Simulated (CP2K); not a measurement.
# Chloroethane: bond lengths and angles

Chloroethane (C₂H₅Cl), its geometry optimised with PBE in CP2K. Hydrogen atoms carry no label.

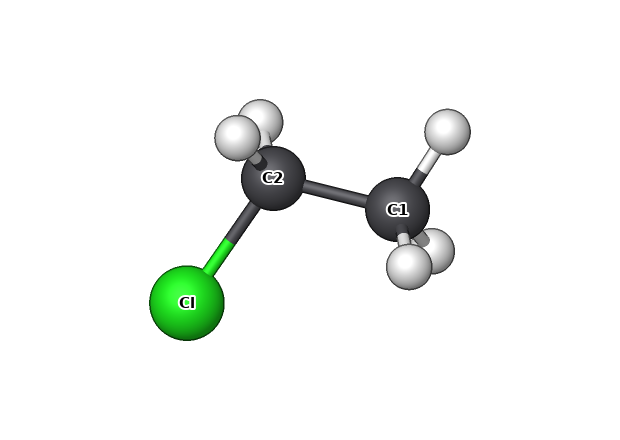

Among the bonds without hydrogen the shortest is a C–C bond with 1.517 Å, the longest a C–Cl bond with 1.812 Å.

| bond | length (Å) |
| --- | --- |
| C1–C2 | 1.517 |
| C2–Cl | 1.812 |

| angle | degrees |
| --- | --- |
| C1–C2–Cl | 111.5 |

Measured cost: 44 s on 2 threads of Arm Neoverse V2, shared host (CP2K, relaxation, PBE, C2H5Cl, 8 atoms, basis TZV2P-MOLOPT).
